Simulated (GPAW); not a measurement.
# Polarising YI3 monolayer with a field along the normal

The dipole of the cell at several fields, atoms fixed. What does the strongest field give, and what length does the slope stand for?

How it was computed: GPAW 26.7.0, plane waves (400 eV), PAW setups, PBE, 6×6 mesh, a dipole layer in the vacuum; geometry relaxed without an applied field with GPAW. The cell's area is 51.46 Å², and e/ε0 = 180.95 V Å.

The runs, one held back:

| field (V/Å) | dipole (e Å) |
| --- | --- |
| −0.2 | −0.2976 |
| −0.1 | −0.1488 |
| −0.05 | −0.0744 |
| 0.05 | 0.0744 |
| 0.1 | 0.1488 |
| 0.2 | 0.2976 |
| 0.3 | ? |

To predict: What is the dipole at 0.3 V/Å?

**Working.** A line through the 6 points has the slope α = 1.488 e Å per V/Å and the intercept p₀ = 0.0000 e Å (r.m.s. residual 3.9e−17). At 0.3 V/Å it gives p = 0.0000 + 1.488 × 0.3 = 0.4464 e Å; the run gives 0.4465 e Å, so the response stays linear to 0.0 % of the induced part. Dividing by ε0 and the area: α/(ε0 A) = 1.488 × 180.95 / 51.46 = 5.23 Å, against 3.53 Å between the outer nuclei. For a gapped layer this length is t(1 − 1/ε), so it fixes ε only once a thickness t is chosen.

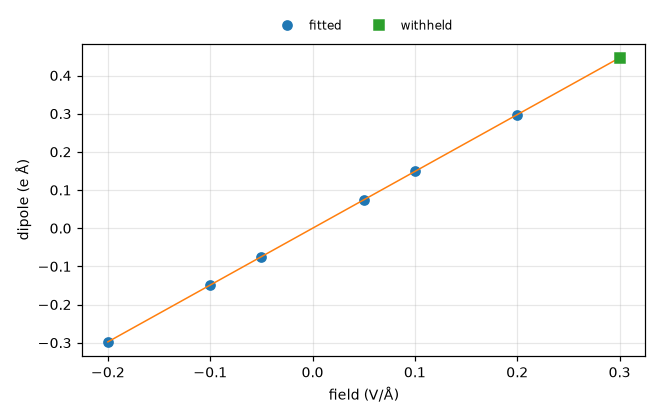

The line and the withheld run.

Caveats: This is the electronic response alone; ions that move would add to it in polar layers. No run was spin-polarised, so magnetic states weren't tested. Spin-orbit coupling is left out, which matters for the heavier atoms here.

Measured cost of this study's runs, whether or not they are used above (GPAW, PBE, YI3, 8 atoms, k-mesh 6×6), all on 1 thread of Arm Neoverse V1, shared host:

| run | cutoff | runs | wall time |
| --- | --- | --- | --- |
| relaxation | 600 eV | 1 | 83 min |
| whole script | 400 eV | 8 | 2.5 to 7.4 min each |
